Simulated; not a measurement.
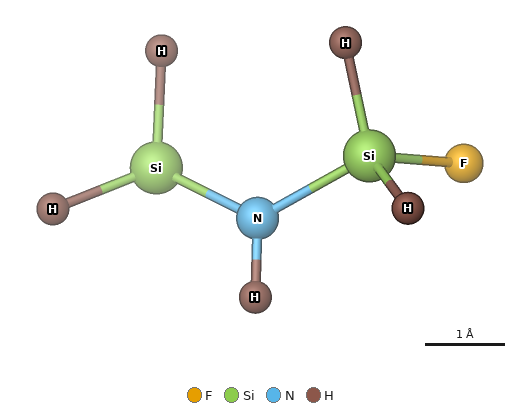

The structure as given in the input (ball-and-stick view, seen at a tilt). Bond lengths as drawn: F–Si 1.60 Å, H–N 1.01 Å, H–Si 1.48 to 1.49 Å and N–Si 1.71 to 1.74 Å.

Geometry relaxation of Si2NH5F (charge +1)

The run: geometry relaxation of Si2NH5F, charge +1. Method and program: PBE0/def2-SVP, RKS.

The geometry comes from this level: PBE0-D4/def2-TZVP. Figures and captions count atoms from 1; the log counts them from 0 in places.

## Output
```
The last accepted step is kept in runs//last_step.txt (removed where the run ends without a failure and the disk answers)
Functional definition: PBE0
  name "PBE0"
  parameter a = 0.25
  parameter kappa = 0.804
  parameter beta = 0.06672455060314922
  exchange = (1 - a)*pbe_x(kappa = kappa, mu = beta*pi^2/3) + a*exact_x
  correlation = pbe_c(beta = beta)
915 factors; integrals over basis functions are off by at most 3.4e-4 eV
mean field evaluation 1: about -20003.5907 eV, gradient 8.5e1 eV
mean field evaluation 2: about -19952.4777 eV, gradient 1.6e2 eV
mean field evaluation 4: about -20017.3178 eV, gradient 1.0e1 eV
mean field evaluation 8: about -20017.5921 eV, gradient 2.4e-1 eV
mean field -20017.59225950 eV, -735.6329471252 hartree, gradient 2.8e-5 eV, S^2 0.000000; 0 other end points of the search recorded, 0 dependent functions left out
the calculation of the forces begins
reference -20017.59228506 eV, -735.6329480646 hartree; 24, 24 occupied and 65, 65 virtual orbitals, 915 factors
relax step   1: F+E_penalty+E_count = -20017.59225950 eV  Δ(F+E_penalty+E_count) = +0.000e0 eV  max|allowed force component| = 3.319e0 eV/Å  Δτ_max = 0.0000 Å  (25 SCF iters, accepted)
these checks for a lower state are left out or cut short: starts, cluster_reference, orbital_swaps, neighbouring_geometries, increment
915 factors; integrals over basis functions are off by at most 3.5e-4 eV
mean field evaluation 16: about -20018.1016 eV, gradient 8.5e0 eV
mean field -20018.32707781 eV, -735.6599512002 hartree, gradient 1.1e-5 eV, S^2 0.000000; 0 other end points of the search recorded, 0 dependent functions left out
[... from here on the field's lines of each further geometry are left out, up to the last ...]
relax step   2: F+E_penalty+E_count = -20018.32707781 eV  Δ(F+E_penalty+E_count) = -7.348e-1 eV  max|allowed force component| = 2.276e0 eV/Å  Δτ_max = 0.1948 Å  (28 SCF iters, accepted)
relax step   3: F+E_penalty+E_count = -20018.64019460 eV  Δ(F+E_penalty+E_count) = -3.131e-1 eV  max|allowed force component| = 6.657e-1 eV/Å  Δτ_max = 0.1995 Å  (27 SCF iters, accepted)
relax step   4: F+E_penalty+E_count = -20018.69737267 eV  Δ(F+E_penalty+E_count) = -5.718e-2 eV  max|allowed force component| = 1.566e-1 eV/Å  Δτ_max = 0.1993 Å  (27 SCF iters, accepted)
relax step   5: F+E_penalty+E_count = -20018.70397639 eV  Δ(F+E_penalty+E_count) = -6.604e-3 eV  max|allowed force component| = 1.422e-1 eV/Å  Δτ_max = 0.0534 Å  (23 SCF iters, accepted)
relax step   6: F+E_penalty+E_count = -20018.70732659 eV  Δ(F+E_penalty+E_count) = -3.350e-3 eV  max|allowed force component| = 5.543e-2 eV/Å  Δτ_max = 0.0488 Å  (24 SCF iters, accepted)
relax step   7: F+E_penalty+E_count = -20018.70981251 eV  Δ(F+E_penalty+E_count) = -2.486e-3 eV  max|allowed force component| = 8.588e-2 eV/Å  Δτ_max = 0.0477 Å  (23 SCF iters, accepted)
relax step   8: F+E_penalty+E_count = -20018.71049895 eV  Δ(F+E_penalty+E_count) = -6.864e-4 eV  max|allowed force component| = 1.067e-2 eV/Å  Δτ_max = 0.0196 Å  (25 SCF iters, accepted)
relax step   9: F+E_penalty+E_count = -20018.71069053 eV  Δ(F+E_penalty+E_count) = -1.916e-4 eV  max|allowed force component| = 1.183e-2 eV/Å  Δτ_max = 0.0165 Å  (24 SCF iters, accepted)
relax step  10: F+E_penalty+E_count = -20018.71086303 eV  Δ(F+E_penalty+E_count) = -1.725e-4 eV  max|allowed force component| = 1.485e-2 eV/Å  Δτ_max = 0.0225 Å  (24 SCF iters, accepted)
relax step  11: F+E_penalty+E_count = -20018.71090730 eV  Δ(F+E_penalty+E_count) = -4.427e-5 eV  max|allowed force component| = 1.365e-2 eV/Å  Δτ_max = 0.0145 Å  (23 SCF iters, accepted)
relax step  12: F+E_penalty+E_count = -20018.71090204 eV  Δ(F+E_penalty+E_count) = +5.257e-6 eV  max|allowed force component| = 1.779e-2 eV/Å  Δτ_max = 0.0133 Å  (24 SCF iters, rejected (line search))
the calculation of the forces begins
reference -20018.71097415 eV, -735.6740591304 hartree; 24, 24 occupied and 65, 65 virtual orbitals, 915 factors
relax step  13: F+E_penalty+E_count = -20018.71094859 eV  Δ(F+E_penalty+E_count) = -4.129e-5 eV  max|allowed force component| = 8.920e-3 eV/Å  Δτ_max = 0.0053 Å  (22 SCF iters, accepted)
915 factors; integrals over basis functions are off by at most 3.5e-4 eV
mean field evaluation 96: about -20018.7109 eV, gradient 3.7e-3 eV
```

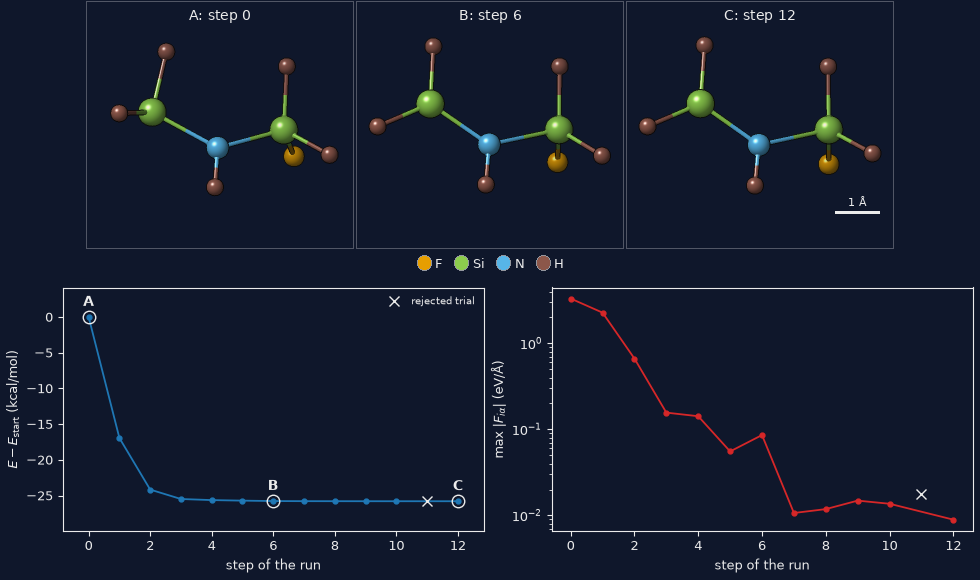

Frames of the relaxation (ball-and-stick view, seen at a tilt) above the curves, on which the letters mark them (the first geometry is step 0 here and step 1 in the log).

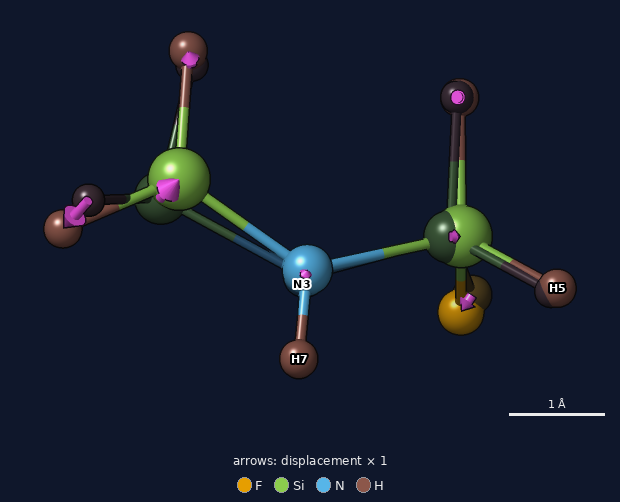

Start (faint) and end (solid) with the displacements as pink arrows, at true length (ball-and-stick view, seen at a tilt). The two geometries are laid on each other by the best rigid fit. After 12 geometry steps the energy has fallen by 25.8 kcal/mol. Largest force component: 3.3 eV/Å at the start, 0.0089 eV/Å at the end. The line search rejected the trial step at point 11 (counted from 0) and went back. The atom that moves furthest after the best rigid fit is H9 (0.52 Å). By element the largest moves are H 0.52 Å, Si 0.42 Å, F 0.22 Å, N 0.09 Å. Distances before and after: Si2–N3 1.712 → 1.817 Å, N3–Si4 1.736 → 1.654 Å, Si4–H9 1.494 → 1.475 Å, Si4–H8 1.489 → 1.474 Å. Among the angles that change: H8–Si4–H9 111.0° → 123.4°, N3–Si4–H8 106.6° → 117.5°, N3–Si4–H9 109.5° → 119.1°. (Atoms are counted from 1 in the order of the input.)

```
mean field -20018.71094859 eV, -735.6740581911 hartree, gradient 1.2e-5 eV, S^2 0.000000; 1 other end points of the search recorded, 0 dependent functions left out
the calculation of the forces begins
reference -20018.71097415 eV, -735.6740591304 hartree; 24, 24 occupied and 65, 65 virtual orbitals, 915 factors
Total energy: -20018.71097415 eV, -735.6740591304 hartree
Atom 0 at    -1.786293     1.020609    -1.301441 Å, force     0.005877     0.000046     0.001619 eV/Å
Atom 1 at    -0.338209     1.233076    -0.645554 Å, force    -0.006979     0.001398    -0.005140 eV/Å
Atom 2 at     0.301633    -0.442820    -0.355149 Å, force     0.001328    -0.008920     0.006606 eV/Å
Atom 3 at     0.362743    -1.303015     1.056175 Å, force    -0.000709     0.001425    -0.001552 eV/Å
Atom 4 at     0.588519     1.870297    -1.597914 Å, force    -0.000021    -0.000893     0.000674 eV/Å
Atom 5 at    -0.451415     1.816527     0.707041 Å, force     0.001206    -0.000159     0.000526 eV/Å
Atom 6 at     0.624462    -0.928681    -1.198404 Å, force    -0.001281     0.006145    -0.001211 eV/Å
Atom 7 at    -0.110671    -0.634944     2.282412 Å, force     0.000836     0.000291    -0.001376 eV/Å
Atom 8 at     0.897530    -2.677550     1.035434 Å, force    -0.000256     0.000667    -0.000146 eV/Å
Dipole moment:     0.768822    -0.847132     0.719670 e Å
```

## Trajectory as extended XYZ (Å, eV, eV/Å), 11 of the 13 frames kept, from step=1 to step=13
```
9
Properties=species:S:1:pos:R:3:forces:R:3 step=1 energy=-20017.59226
F    -1.7782    1.2089   -1.1818   -0.3727  -0.4208  -0.1045
Si   -0.2880    1.1236   -0.6049   -0.6623   3.0987  -0.2959
N     0.2415   -0.4914   -0.4030   -0.5039  -3.3187   1.6081
Si    0.0236   -1.5336    0.9679    2.3679   2.7432  -0.5427
H     0.5763    1.7991   -1.5988    0.2575  -0.2987   0.0505
H    -0.3028    1.7798    0.7188    0.0770  -0.2328   0.1624
H     0.6004   -0.9422   -1.2345    0.3795  -0.2491  -0.5356
H    -0.2463   -0.6500    2.1362   -0.8682  -0.4033   0.0099
H     1.2618   -2.3407    1.1827   -0.6749  -0.9185  -0.3522
9
Properties=species:S:1:pos:R:3:forces:R:3 step=2 energy=-20018.32708
F    -1.8071    1.2075   -1.1930   -0.1297  -0.2102  -0.0428
Si   -0.3099    1.1642   -0.6224   -0.4441   1.6794  -0.2323
N     0.2072   -0.4935   -0.4255    0.0887  -2.2760   1.5321
Si    0.1751   -1.4219    1.0181    1.3226   1.6712  -0.9013
H     0.5986    1.7862   -1.6089    0.0882  -0.1330   0.0479
H    -0.3067    1.7651    0.7303    0.0318  -0.1248   0.0352
H     0.6152   -0.9482   -1.2458    0.0460  -0.0320  -0.0882
H    -0.3372   -0.6407    2.1856   -0.2202  -0.4681  -0.2222
H     1.2532   -2.4651    1.1440   -0.7832  -0.1065  -0.1283
9
Properties=species:S:1:pos:R:3:forces:R:3 step=3 energy=-20018.64019
F    -1.8270    1.1611   -1.2111   -0.1935  -0.2050  -0.0771
Si   -0.3374    1.1960   -0.6350    0.0769   0.5821   0.0335
N     0.2687   -0.4743   -0.3947   -0.0624  -0.6657   0.2784
Si    0.2947   -1.3344    1.0329    0.3713   0.5612  -0.6268
H     0.5793    1.7847   -1.6217    0.0680   0.0543  -0.0473
H    -0.3450    1.7601    0.7280   -0.0096   0.0347   0.0519
H     0.6516   -0.9174   -1.2365    0.0173  -0.0495   0.0737
H    -0.2735   -0.6641    2.1873   -0.2971   0.1501   0.3865
H     1.0770   -2.5582    1.1334    0.0291  -0.4623  -0.0728
9
Properties=species:S:1:pos:R:3:forces:R:3 step=5 energy=-20018.70398
F    -1.8214    1.0729   -1.2408    0.0300  -0.0746  -0.0057
Si   -0.3399    1.2303   -0.6483    0.0141  -0.0628   0.1422
N     0.2990   -0.4552   -0.3644   -0.0053   0.0098  -0.0883
Si    0.3480   -1.3189    1.0481    0.0038   0.1259  -0.0754
H     0.5651    1.8398   -1.6353    0.0317   0.0086  -0.0340
H    -0.3857    1.8119    0.7092   -0.0114   0.0259  -0.0139
H     0.6697   -0.9110   -1.2062   -0.0287  -0.0125   0.0696
H    -0.2072   -0.6562    2.2398   -0.0123  -0.0051   0.0553
H     0.9605   -2.6601    1.0804   -0.0219  -0.0151  -0.0497
9
Properties=species:S:1:pos:R:3:forces:R:3 step=6 energy=-20018.70733
F    -1.8162    1.0509   -1.2437    0.0298  -0.0487  -0.0046
Si   -0.3389    1.2327   -0.6464    0.0010   0.0131  -0.0147
N     0.2990   -0.4481   -0.3564   -0.0046   0.0288   0.0304
Si    0.3471   -1.3187    1.0505    0.0133   0.0554  -0.0349
H     0.5710    1.8359   -1.6351    0.0061  -0.0068  -0.0305
H    -0.3976    1.8552    0.6900    0.0010  -0.0309   0.0528
H     0.6686   -0.9097   -1.1942   -0.0199  -0.0036   0.0116
H    -0.1921   -0.6800    2.2629   -0.0189   0.0258   0.0250
H     0.9474   -2.6646    1.0550   -0.0077  -0.0331  -0.0351
9
Properties=species:S:1:pos:R:3:forces:R:3 step=7 energy=-20018.70981
F    -1.8084    1.0159   -1.2465    0.0522   0.0110   0.0087
Si   -0.3365    1.2383   -0.6463   -0.0157  -0.0568  -0.0145
N     0.3162   -0.4338   -0.3489   -0.0072   0.0435  -0.0318
Si    0.3525   -1.3079    1.0531   -0.0043  -0.0859   0.0348
H     0.5678    1.8406   -1.6421   -0.0212   0.0237   0.0047
H    -0.4076    1.8481    0.6968   -0.0008   0.0107   0.0015
H     0.6707   -0.9030   -1.1887   -0.0032  -0.0083   0.0047
H    -0.1738   -0.6672    2.2730    0.0149   0.0074  -0.0095
H     0.9075   -2.6775    1.0321   -0.0148   0.0545   0.0015
9
Properties=species:S:1:pos:R:3:forces:R:3 step=8 energy=-20018.71050
F    -1.8019    1.0092   -1.2536    0.0013   0.0065  -0.0068
Si   -0.3348    1.2341   -0.6457    0.0040   0.0064  -0.0043
N     0.3166   -0.4367   -0.3522    0.0107   0.0002   0.0055
Si    0.3513   -1.3078    1.0533   -0.0046   0.0036  -0.0094
H     0.5656    1.8575   -1.6324   -0.0078  -0.0058   0.0022
H    -0.4110    1.8382    0.6998   -0.0075   0.0023   0.0090
H     0.6653   -0.9103   -1.1917   -0.0026  -0.0088  -0.0041
H    -0.1618   -0.6539    2.2711    0.0044   0.0003   0.0038
H     0.8990   -2.6769    1.0340    0.0020  -0.0048   0.0041
9
Properties=species:S:1:pos:R:3:forces:R:3 step=9 energy=-20018.71069
F    -1.7991    1.0157   -1.2678    0.0031  -0.0001  -0.0017
Si   -0.3371    1.2341   -0.6458    0.0118  -0.0047   0.0026
N     0.3117   -0.4389   -0.3535    0.0038   0.0088  -0.0060
Si    0.3538   -1.3066    1.0535    0.0026  -0.0049   0.0097
H     0.5723    1.8586   -1.6228   -0.0037   0.0027  -0.0013
H    -0.4228    1.8324    0.7024   -0.0056  -0.0033  -0.0024
H     0.6566   -0.9155   -1.1932   -0.0117   0.0028   0.0006
H    -0.1464   -0.6493    2.2749   -0.0008   0.0011  -0.0015
H     0.8992   -2.6769    1.0350    0.0005  -0.0024   0.0000
9
Properties=species:S:1:pos:R:3:forces:R:3 step=11 energy=-20018.71091
F    -1.7875    1.0192   -1.2976    0.0044   0.0002   0.0019
Si   -0.3379    1.2334   -0.6456   -0.0037  -0.0018   0.0006
N     0.3042   -0.4418   -0.3552   -0.0024  -0.0124  -0.0023
Si    0.3599   -1.3035    1.0553    0.0137   0.0031   0.0093
H     0.5857    1.8699   -1.6014    0.0005   0.0010   0.0030
H    -0.4486    1.8169    0.7076    0.0017  -0.0006  -0.0083
H     0.6297   -0.9277   -1.1976   -0.0060   0.0127   0.0032
H    -0.1130   -0.6351    2.2819   -0.0033  -0.0034  -0.0067
H     0.8959   -2.6777    1.0351   -0.0049   0.0012  -0.0006
9
Properties=species:S:1:pos:R:3:forces:R:3 step=12 energy=-20018.71090 accepted=F
F    -1.7834    1.0224   -1.3097    0.0117   0.0000   0.0046
Si   -0.3386    1.2326   -0.6456   -0.0159   0.0060  -0.0102
N     0.2986   -0.4442   -0.3561    0.0110  -0.0160   0.0149
Si    0.3666   -1.3014    1.0571   -0.0178   0.0035  -0.0093
H     0.5923    1.8736   -1.5916   -0.0007  -0.0041   0.0029
H    -0.4584    1.8120    0.7082    0.0031  -0.0004  -0.0002
H     0.6174   -0.9323   -1.1997   -0.0032   0.0093   0.0006
H    -0.1021   -0.6314    2.2842    0.0059   0.0012  -0.0035
H     0.8961   -2.6778    1.0357    0.0059   0.0006   0.0002
9
Properties=species:S:1:pos:R:3:forces:R:3 step=13 energy=-20018.71095
F    -1.7863    1.0206   -1.3014    0.0059   0.0000   0.0016
Si   -0.3382    1.2331   -0.6456   -0.0070   0.0014  -0.0051
N     0.3016   -0.4428   -0.3551    0.0013  -0.0089   0.0066
Si    0.3627   -1.3030    1.0562   -0.0007   0.0014  -0.0016
H     0.5885    1.8703   -1.5979    0.0000  -0.0009   0.0007
H    -0.4514    1.8165    0.7070    0.0012  -0.0002   0.0005
H     0.6245   -0.9287   -1.1984   -0.0013   0.0061  -0.0012
H    -0.1107   -0.6349    2.2824    0.0008   0.0003  -0.0014
H     0.8975   -2.6776    1.0354   -0.0003   0.0007  -0.0001
```

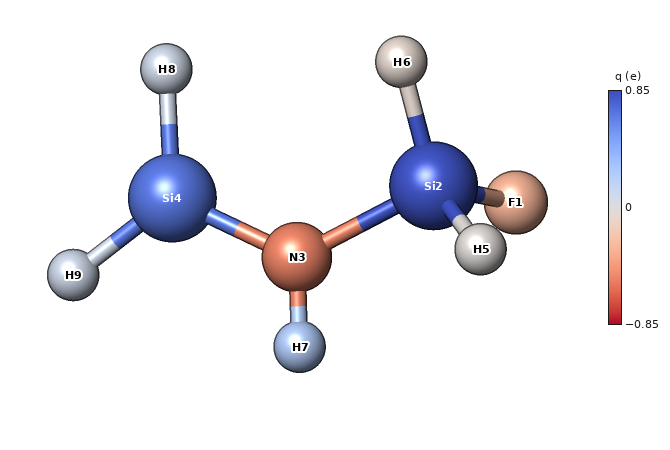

Mulliken charges, as the colour of each atom (ball-and-stick view, seen at a tilt; atoms are numbered from 1 in the order of the input). By element: F −0.30, Si +0.67 to +0.81, N −0.50 and H −0.05 to +0.24 e.

This output came from the following input.

## The input
```yaml
crystal:
  periodic: [false, false, false]
  atoms:
    - {symbol: F, position_ang: [-1.778200, 1.208900, -1.181800]}
    - {symbol: Si, position_ang: [-0.288000, 1.123600, -0.604900]}
    - {symbol: "N", position_ang: [0.241500, -0.491400, -0.403000]}
    - {symbol: Si, position_ang: [0.023600, -1.533600, 0.967900]}
    - {symbol: H, position_ang: [0.576300, 1.799100, -1.598800]}
    - {symbol: H, position_ang: [-0.302800, 1.779800, 0.718800]}
    - {symbol: H, position_ang: [0.600400, -0.942200, -1.234500]}
    - {symbol: H, position_ang: [-0.246300, -0.650000, 2.136200]}
    - {symbol: H, position_ang: [1.261800, -2.340700, 1.182700]}
basis:
  gaussian: {orbitals: def2-SVP}
total_charge: 1
hamiltonian: {xc: {name: PBE0}}
relax: {}
```

Command:
```bash
dft run in.yaml --threads 1 --pin off --max-ram 3480MiB --events-out events.jsonl --progress --plain --runs-dir runs
```

## Summary

```tsv
quantity	value
outcome	converged
total energy	−735.674059 hartree
basis functions	89
largest force	0.011 eV/Å
SCF solution under orbital rotations	stable
hardware	1 thread of Arm Neoverse V2, 24 GiB of memory available, shared host
wall time	48 s
peak memory	0.17 GiB
```
